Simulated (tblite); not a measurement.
## Geometry relaxation, with input and output: C7H16Si (part 1 of 3)

The run: geometry relaxation of C7H16Si, SMILES C=C(CC)[Si](C)(C)C. Method and program: GFN2-xTB geometry optimisation, gas phase (tblite 0.8.0).

It belongs to a series of runs on one base structure; here: CH2 inserted into a C-C bond.

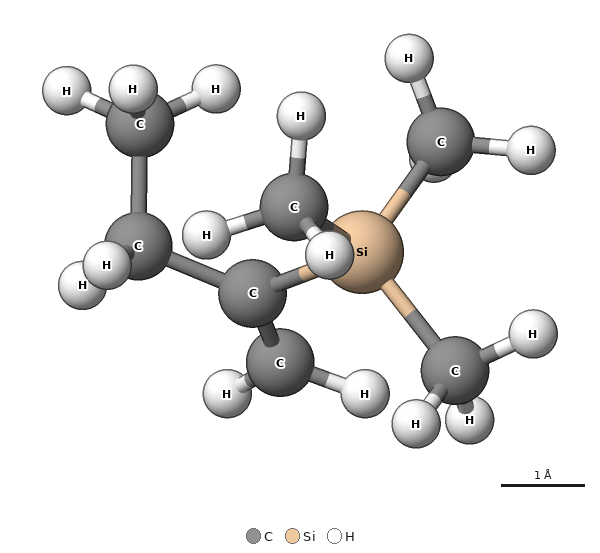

*The input geometry (ball-and-stick view, seen at a tilt).*

Bond lengths as drawn: C–C 1.30 to 1.50 Å, C–H 1.07 to 1.13 Å and C–Si 1.85 to 1.87 Å.

**Input file**
```
{"job": {"kind": "relax", "xc": "GFN2-xTB", "basis": "xTB"}, "charge": 0, "multiplicity": 1}
C      0.135000    -1.017300    -1.998100
C      0.484900    -0.279600    -0.981100
C      1.917700     0.116400    -0.754100
C      2.421400    -0.396300     0.551000
Si    -0.862900     0.222200     0.216300
C     -1.074500    -1.236300     1.342400
C     -2.452700     0.530400    -0.698800
C     -0.319100     1.765800     1.079400
H     -0.923100    -1.287400    -2.107500
H      0.787900    -1.388900    -2.764400
H      1.928200     1.230700    -0.685200
H      2.556700    -0.178000    -1.602000
H      3.495900    -0.673200     0.521200
H      2.377500     0.447300     1.282500
H      1.824000    -1.202500     1.000500
H     -0.789500    -2.131700     0.754700
H     -2.158600    -1.394900     1.579300
H     -0.434500    -1.208300     2.236500
H     -2.581400    -0.203900    -1.531500
H     -3.259600     0.410300     0.052200
H     -2.428700     1.554400    -1.120300
H      0.547700     2.176100     0.507000
H     -0.082200     1.614600     2.167800
H     -1.121900     2.549600     0.959900
```

The first line tells a small driver script what to run in tblite; the rest is the geometry in Å.

Machine: 1 CPU thread, shared host.

Command:
```bash
OMP_NUM_THREADS=1 python <driver script> task.json out
```

**Output**
```
step      E/eV     max force
  0    -674.69938    2.313
  1    -674.97142    1.404
  2    -675.04738    1.069
  3    -675.10220    0.534
  4    -675.18092    0.452
  5    -675.20801    0.327
  6    -675.23045    0.421
  7    -675.25118    0.327
  8    -675.26740    0.255
  9    -675.27633    0.187
 10    -675.28164    0.164
 11    -675.28620    0.165
 12    -675.29097    0.190
 13    -675.29610    0.181
 14    -675.30170    0.173
 15    -675.30815    0.183
 16    -675.31546    0.223
 17    -675.32219    0.234
 18    -675.32671    0.139
 19    -675.32934    0.136
 20    -675.33140    0.125
 21    -675.33377    0.192
 22    -675.33652    0.186
 23    -675.33947    0.128
 24    -675.34264    0.145
 25    -675.34653    0.168
 26    -675.35142    0.225
 27    -675.35697    0.203
 28    -675.36251    0.197
 29    -675.36779    0.159
 30    -675.37313    0.213
 31    -675.37801    0.207
 32    -675.38129    0.117
 33    -675.38309    0.075
 34    -675.38436    0.104
 35    -675.38549    0.152
 36    -675.38676    0.147
 37    -675.38837    0.125
 38    -675.39192    0.118
 39    -675.39365    0.140
 40    -675.39776    0.139
 41    -675.40026    0.135
 42    -675.40355    0.141
 43    -675.40707    0.147
 44    -675.40959    0.196
 45    -675.41264    0.162
 46    -675.41463    0.121
 47    -675.41773    0.085
 48    -675.41889    0.075
 49    -675.42025    0.069
 50    -675.42073    0.055
 51    -675.42128    0.046
 52    -675.42176    0.045
 53    -675.42211    0.039
 54    -675.42232    0.038
 55    -675.42256    0.044
 56    -675.42300    0.048
 57    -675.42367    0.068
 58    -675.42451    0.081
 59    -675.42544    0.080
 60    -675.42649    0.073
 61    -675.42775    0.084
 62    -675.42921    0.083
 63    -675.43062    0.087
 64    -675.43182    0.124
 65    -675.43218    0.098
 66    -675.43382    0.083
 67    -675.43477    0.072
 68    -675.43630    0.059
 69    -675.43727    0.075
 70    -675.43833    0.068
 71    -675.43924    0.060
 72    -675.44025    0.054
 73    -675.44073    0.053
 74    -675.44117    0.061
 75    -675.44163    0.052
 76    -675.44229    0.062
 77    -675.44334    0.054
 78    -675.44408    0.064
 79    -675.44457    0.060
 80    -675.44498    0.046
 81    -675.44545    0.046
 82    -675.44588    0.049
 83    -675.44625    0.046
 84    -675.44662    0.062
 85    -675.44716    0.076
 86    -675.44816    0.081
 87    -675.44940    0.080
 88    -675.45039    0.067
 89    -675.45117    0.067
 90    -675.45188    0.069
 91    -675.45246    0.069
 92    -675.45305    0.053
 93    -675.45343    0.048
 94    -675.45376    0.046
 95    -675.45410    0.043
 96    -675.45474    0.055
 97    -675.45537    0.051
 98    -675.45587    0.037
 99    -675.45616    0.034
100    -675.45645    0.037
101    -675.45689    0.051
102    -675.45738    0.053
103    -675.45765    0.094
104    -675.45822    0.047
105    -675.45857    0.033
106    -675.45897    0.039
107    -675.45935    0.039
108    -675.45965    0.031
109    -675.45981    0.025
110    -675.45992    0.033
111    -675.46007    0.038
112    -675.46035    0.040
113    -675.46067    0.051
114    -675.46095    0.038
115    -675.46120    0.045
116    -675.46143    0.031
117    -675.46164    0.021
118    -675.46175    0.026
119    -675.46188    0.027
120    -675.46200    0.024
121    -675.46217    0.025
122    -675.46235    0.023
123    -675.46251    0.025
124    -675.46266    0.027
125    -675.46281    0.025
126    -675.46298    0.025
127    -675.46313    0.024
128    -675.46326    0.023
129    -675.46339    0.023
130    -675.46351    0.019
131    -675.46363    0.023
132    -675.46375    0.023
133    -675.46388    0.022
134    -675.46402    0.024
135    -675.46415    0.025
136    -675.46424    0.024
137    -675.46431    0.019
138    -675.46440    0.020
139    -675.46446    0.018
140    -675.46453    0.013
141    -675.46458    0.016
142    -675.46465    0.017
143    -675.46473    0.018
144    -675.46481    0.021
145    -675.46489    0.022
146    -675.46497    0.015
147    -675.46503    0.015
148    -675.46509    0.018
149    -675.46516    0.022
150    -675.46528    0.021
151    -675.46539    0.018
152    -675.46547    0.015
153    -675.46551    0.013
154    -675.46554    0.013
155    -675.46557    0.013
156    -675.46560    0.009
```

**Trajectory as extended XYZ (Å, eV, eV/Å), 20 of the 157 frames kept, from step=0 to step=156**
```
24
Properties=species:S:1:pos:R:3:forces:R:3 step=0 energy=-674.69938
C     0.1350   -1.0173   -1.9981   -1.1420  -0.8860  -1.0540
C     0.4849   -0.2796   -0.9811    0.8900   0.4550   0.2590
C     1.9177    0.1164   -0.7541   -0.4700   1.0060  -0.9110
C     2.4214   -0.3963    0.5510    0.9920   0.3700   2.0570
Si   -0.8629    0.2222    0.2163    0.5740  -0.1170  -0.1750
C    -1.0745   -1.2363    1.3424   -0.7020  -1.6020   0.3950
C    -2.4527    0.5304   -0.6988   -0.7710  -0.0170  -0.6070
C    -0.3191    1.7658    1.0794    0.0980   1.8810   0.5110
H    -0.9231   -1.2874   -2.1075    0.6330  -0.0420  -0.1910
H     0.7879   -1.3889   -2.7644    0.2260  -0.0530  -0.0890
H     1.9282    1.2307   -0.6852    0.1780  -0.5930  -0.4190
H     2.5567   -0.1780   -1.6020   -0.2750  -0.0210   0.2410
H     3.4959   -0.6732    0.5212   -0.7170  -0.1160  -0.0960
H     2.3775    0.4473    1.2825   -0.0140  -0.6870  -0.2490
H     1.8240   -1.2025    1.0005    0.3670   0.1200  -0.5070
H    -0.7895   -2.1317    0.7547   -0.0840   0.3190   0.5010
H    -2.1586   -1.3949    1.5793    1.1080   0.1720   0.2770
H    -0.4345   -1.2083    2.2365   -0.6170  -0.0790  -0.2810
H    -2.5814   -0.2039   -1.5315   -0.2180   0.7950   0.7920
H    -3.2596    0.4103    0.0522    0.1870   0.2820  -0.9010
H    -2.4287    1.5544   -1.1203   -0.4320  -0.7220   0.2110
H     0.5477    2.1761    0.5070   -0.5320  -0.1850   0.9590
H    -0.0822    1.6146    2.1678   -0.1300   0.4410  -1.2550
H    -1.1219    2.5496    0.9599    0.8530  -0.7210   0.5310
24
Properties=species:S:1:pos:R:3:forces:R:3 step=8 energy=-675.26740
C     0.1493   -1.0474   -2.0532    0.0590  -0.1240  -0.1730
C     0.5004   -0.2891   -1.0260    0.0860   0.1200   0.0560
C     1.9174    0.1461   -0.7728    0.1140  -0.1310   0.1010
C     2.4419   -0.3560    0.5909   -0.0520  -0.0790  -0.1370
Si   -0.8397    0.2144    0.2138   -0.0960   0.1730   0.1610
C    -1.0874   -1.3061    1.3524    0.0180   0.0360   0.1160
C    -2.4801    0.5425   -0.7033   -0.1100   0.0390  -0.0130
C    -0.3171    1.8390    1.0862    0.0580   0.0230   0.1410
H    -0.8810   -1.3408   -2.1832    0.1000  -0.0440  -0.0800
H     0.8322   -1.4155   -2.8070    0.0670   0.0720   0.0830
H     1.9657    1.2376   -0.7850   -0.0090  -0.0330  -0.0680
H     2.5610   -0.2148   -1.5788   -0.0100  -0.0600   0.0270
H     3.4756   -0.6872    0.5135    0.0160   0.1370  -0.0340
H     2.3851    0.4163    1.3568   -0.0480  -0.0640  -0.1110
H     1.8631   -1.2118    0.9311   -0.0340   0.0280  -0.0460
H    -0.7968   -2.2105    0.8178   -0.0940   0.0740   0.1320
H    -2.1217   -1.4101    1.6661   -0.0170  -0.0290  -0.0690
H    -0.4958   -1.2486    2.2625    0.0670  -0.0040  -0.0680
H    -2.6416   -0.1679   -1.5076   -0.0040   0.0250   0.0210
H    -3.3276    0.4572   -0.0289    0.0190   0.0280   0.0120
H    -2.5082    1.5388   -1.1365    0.0240  -0.0480  -0.0050
H     0.5730    2.2600    0.6166   -0.2350   0.0120   0.0540
H    -0.0697    1.6869    2.1358   -0.0690  -0.0360  -0.0860
H    -1.1098    2.5868    1.0464    0.1520  -0.1130  -0.0130
24
Properties=species:S:1:pos:R:3:forces:R:3 step=16 energy=-675.31546
C     0.1911   -1.0510   -2.0696    0.0160  -0.0940  -0.1370
C     0.4915   -0.2837   -1.0331    0.0830   0.0220   0.0360
C     1.9186    0.1221   -0.7954    0.1030  -0.0180   0.0610
C     2.4367   -0.3677    0.5645   -0.0480   0.0040  -0.0690
Si   -0.8469    0.2209    0.2191   -0.1150   0.1590   0.1060
C    -1.0984   -1.2811    1.3836    0.0360  -0.0560   0.0160
C    -2.4937    0.5558   -0.6888   -0.1310   0.0290  -0.1050
C    -0.3317    1.8340    1.1216    0.0340   0.0680   0.0400
H    -0.8143   -1.3838   -2.2629    0.0020   0.0000  -0.0310
H     0.9409   -1.3811   -2.7755   -0.0360  -0.0100  -0.0040
H     1.9968    1.2087   -0.8425    0.0240   0.0630  -0.0270
H     2.5543   -0.2863   -1.5846   -0.0670  -0.0080  -0.0530
H     3.4902   -0.6346    0.4910   -0.0710   0.0360   0.0740
H     2.3262    0.4000    1.3261   -0.0360  -0.0620   0.0080
H     1.8726   -1.2450    0.8749    0.1280  -0.0020   0.0110
H    -0.8312   -2.1976    0.8667    0.0200  -0.0430  -0.0590
H    -2.1322   -1.3949    1.6953    0.0180   0.1170   0.0650
H    -0.4770   -1.2325    2.2736   -0.0590   0.0720   0.0060
H    -2.6641   -0.1590   -1.4843    0.0220  -0.1150  -0.0380
H    -3.3545    0.4956   -0.0296    0.0760  -0.0030   0.1140
H    -2.5204    1.5369   -1.1510    0.0970   0.0720   0.0210
H     0.5348    2.2924    0.6503   -0.0150  -0.0810   0.0360
H    -0.0820    1.6681    2.1682   -0.0350  -0.0300  -0.1090
H    -1.1193    2.5834    1.0902   -0.0450  -0.1190   0.0410
24
Properties=species:S:1:pos:R:3:forces:R:3 step=25 energy=-675.34653
C     0.2213   -1.0562   -2.0935   -0.0330  -0.0440  -0.1160
C     0.4901   -0.2773   -1.0550    0.0990  -0.0560   0.0290
C     1.9230    0.1107   -0.8144    0.1080  -0.0480   0.0360
C     2.4346   -0.3739    0.5498   -0.0300   0.0210  -0.0310
Si   -0.8500    0.2236    0.1962    0.0140   0.0980   0.1240
C    -1.1015   -1.2439    1.3975    0.0110  -0.0370   0.0410
C    -2.4973    0.5642   -0.6961   -0.0260   0.0080  -0.0190
C    -0.3571    1.8130    1.1453    0.0300   0.0290   0.0230
H    -0.7653   -1.4056   -2.3348   -0.1520   0.0320   0.0630
H     0.9902   -1.3825   -2.7782    0.0460  -0.0040  -0.0180
H     2.0400    1.1938   -0.8975   -0.0380   0.0120   0.0990
H     2.5231   -0.3312   -1.6125    0.1200  -0.0300   0.0380
H     3.5107   -0.5464    0.5250   -0.0810   0.0640  -0.0320
H     2.2269    0.3548    1.3290   -0.0490  -0.0110  -0.0210
H     1.9466   -1.3074    0.8265    0.0680   0.0250  -0.0790
H    -0.8673   -2.1803    0.9024   -0.0090  -0.0590  -0.0100
H    -2.1262   -1.3101    1.7467   -0.0520   0.0380  -0.0060
H    -0.4694   -1.1745    2.2766    0.0580   0.0300  -0.0020
H    -2.6958   -0.1738   -1.4638   -0.0310  -0.0230  -0.0310
H    -3.3250    0.5373    0.0053   -0.0180   0.0200   0.0020
H    -2.4973    1.5405   -1.1688   -0.0080   0.0100  -0.0380
H     0.5011    2.2962    0.6869   -0.0330   0.0080   0.0140
H    -0.0995    1.6115    2.1820   -0.0070  -0.0360  -0.0570
H    -1.1676    2.5372    1.1527    0.0130  -0.0460  -0.0100
24
Properties=species:S:1:pos:R:3:forces:R:3 step=33 energy=-675.38309
C     0.2261   -1.0661   -2.1364   -0.0220  -0.0130  -0.0060
C     0.5199   -0.3071   -1.0884    0.0630   0.0280   0.0040
C     1.9508    0.0824   -0.8329    0.0460   0.0090   0.0530
C     2.4338   -0.3763    0.5421    0.0160  -0.0380   0.0080
Si   -0.8279    0.2149    0.1546    0.0280   0.0120   0.0230
C    -1.0982   -1.1988    1.4139   -0.0060  -0.0270   0.0330
C    -2.4882    0.5702   -0.7148   -0.0070   0.0110   0.0010
C    -0.3769    1.7776    1.1629    0.0160   0.0310   0.0200
H    -0.7823   -1.3724   -2.3538   -0.0320  -0.0140  -0.0060
H     0.9784   -1.4165   -2.8301   -0.0150   0.0420   0.0250
H     2.0554    1.1677   -0.8981   -0.0300   0.0300  -0.0420
H     2.5949   -0.3607   -1.5988   -0.0700   0.0250  -0.0070
H     3.5211   -0.3599    0.5828   -0.0070   0.0220   0.0250
H     2.0522    0.2648    1.3325   -0.0440  -0.0430  -0.0420
H     2.0965   -1.3928    0.7257    0.0400  -0.0330   0.0410
H    -0.9381   -2.1788    0.9770   -0.0050  -0.0090  -0.0360
H    -2.1114   -1.1747    1.8017   -0.0310  -0.0170   0.0200
H    -0.4274   -1.1038    2.2619    0.0370  -0.0370   0.0020
H    -2.7593   -0.1893   -1.4396    0.0290  -0.0170   0.0110
H    -3.2789    0.6089    0.0286   -0.0410   0.0210  -0.0350
H    -2.4739    1.5262   -1.2285    0.0070  -0.0070  -0.0310
H     0.4522    2.3343    0.7393    0.0000  -0.0020  -0.0380
H    -0.1076    1.5148    2.1816    0.0340   0.0160  -0.0020
H    -1.2229    2.4552    1.2245   -0.0050   0.0110  -0.0210
```

The GFN2-xTB geometry optimisation behind this (24 atoms in its input) took 2.6 s (wall time) on one thread of Arm Neoverse N1, with a peak memory of 0.18 GiB. The machine was shared with other jobs.
